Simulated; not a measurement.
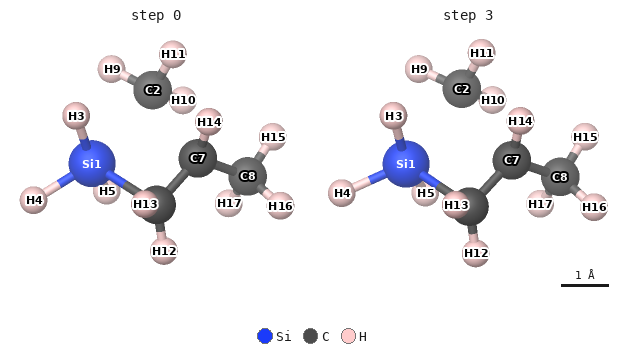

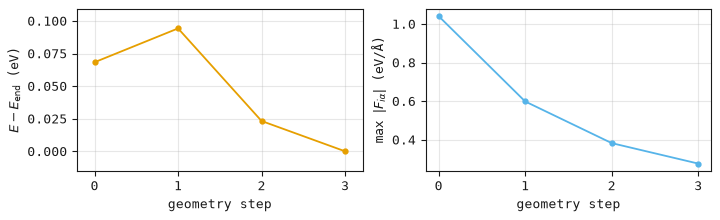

First and last geometry of a saddle-point search of C₄H₁₂Si, with the history of the run. A ball-and-stick model, seen at a tilt.

The calculation used an electronic-structure code, RKS PBE0-D4/def2-SVP.

The input:
```yaml
crystal:
  periodic: [false, false, false]
  atoms:
    - {symbol: Si, position_ang: [-0.324100, -0.992700, 1.238400]}
    - {symbol: C, position_ang: [0.743400, 0.920100, 1.104700]}
    - {symbol: H, position_ang: [1.042800, -1.503400, 1.516400]}
    - {symbol: H, position_ang: [-1.029700, -2.153000, 1.886700]}
    - {symbol: H, position_ang: [-1.497900, -0.082400, 1.296300]}
    - {symbol: C, position_ang: [-0.328600, -1.308200, -0.681400]}
    - {symbol: C, position_ang: [0.354300, -0.066600, -0.820500]}
    - {symbol: C, position_ang: [-0.356600, 1.071900, -1.465200]}
    - {symbol: H, position_ang: [0.768800, 0.921900, 2.195700]}
    - {symbol: H, position_ang: [0.182800, 1.802400, 0.822700]}
    - {symbol: H, position_ang: [1.778000, 1.020800, 0.794700]}
    - {symbol: H, position_ang: [-1.338800, -1.346900, -1.052200]}
    - {symbol: H, position_ang: [0.226700, -2.203500, -0.898300]}
    - {symbol: H, position_ang: [1.419500, -0.118900, -0.988100]}
    - {symbol: H, position_ang: [0.201600, 2.003300, -1.408200]}
    - {symbol: H, position_ang: [-0.500800, 0.828000, -2.520300]}
    - {symbol: H, position_ang: [-1.341400, 1.207100, -1.021500]}
basis:
  gaussian: {orbitals: def2-SVP}
hamiltonian: {xc: pbe0, dispersion: d4}
saddle:
  max_steps: 4
  mode_guess:
    - [-0.1870, -0.3388, 0.0258]
    - [0.0551, 0.0521, -0.3683]
    - [-0.0898, 0.1194, 0.1616]
    - [-0.1380, -0.2738, -0.0013]
    - [0.1317, -0.0029, 0.1954]
    - [-0.0155, 0.0130, 0.2010]
    - [0.0691, 0.1934, 0.3946]
    - [0.0166, 0.0171, 0.0368]
    - [-0.0925, -0.1907, -0.3661]
    - [0.0608, 0.1174, -0.1023]
    - [0.0921, 0.1145, -0.0868]
    - [0.0593, 0.0593, -0.0229]
    - [0.0040, 0.0818, -0.0455]
    - [0.0000, 0.0185, -0.0272]
    - [-0.0242, 0.0457, -0.0271]
    - [0.0605, -0.0689, 0.0471]
    - [-0.0023, 0.0428, -0.0147]
```

Command:
```bash
dft run in.yaml --threads 8 --pin off --events-out ev --progress --plain --max-ram 19148MiB
```

**Read the history and describe the run.**

The relaxation stopped without meeting its thresholds, so the last structure isn't shown to be converged. The input was poor on purpose: too few steps. H4 moves most after the best rigid fit: 0.22 Å. Largest moves by element: H 0.22 Å, C 0.08 Å, Si 0.05 Å. Among the contacts that change: C2–C7 2.198 → 2.340 Å, Si1–H3 1.485 → 1.519 Å, Si1–H4 1.505 → 1.528 Å, C2–H9 1.091 → 1.113 Å. Bond angles that change, for instance: H4–Si1–C6 107.4° → 115.8°, H3–Si1–C6 97.5° → 94.5°, H12–C6–H13 112.6° → 114.6°. Over 3 geometry steps the energy falls by 0.068 eV. Largest force component: 1 eV/Å at the start, 0.28 eV/Å at the end.

Cost: the run behind this (17 atoms in its input) lasted 14 s of wall time on 8 threads of Arm Neoverse V1. The host was shared, and the program was a development build.
